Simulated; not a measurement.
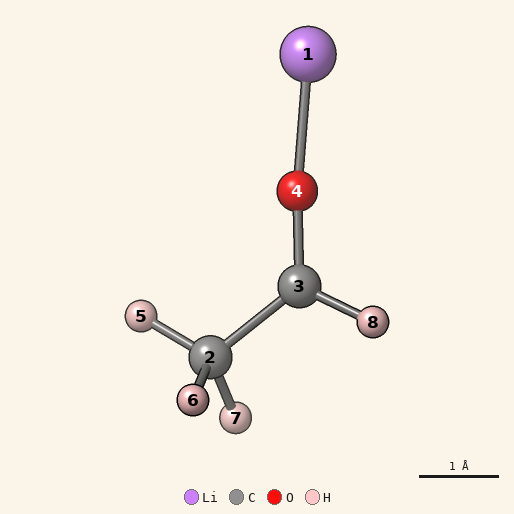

Orthographic view. Distant atoms are faded towards the background colour. State: charge +1, singlet. Computed geometry: PBE0-D4/def2-TZVP optimisation.

Give the geometry as a Z-matrix, atoms in numerical order, with these reference atoms: 2 to 1; 3 to 2, 1; 4 to 3, 2, 1; 5 to 2, 3, 4; 6 to 2, 5, 3; 7 to 2, 5, 6; 8 to 3, 4, 2.

```
Li 
C    1   4.044
C    2   1.467   1    35.4
O    3   1.222   2   124.5   1     0.0
H    2   1.088   3   112.7   4     0.0
H    2   1.097   5   110.8   3   121.9
H    2   1.097   5   110.8   6   116.3
H    3   1.102   4   118.3   2   180.0
```

Cost: the PBE0-D4/def2-TZVP relaxation behind this (8 atoms in its input) took 18 s of wall time on 2 threads (processor not recorded). The program was a development build.
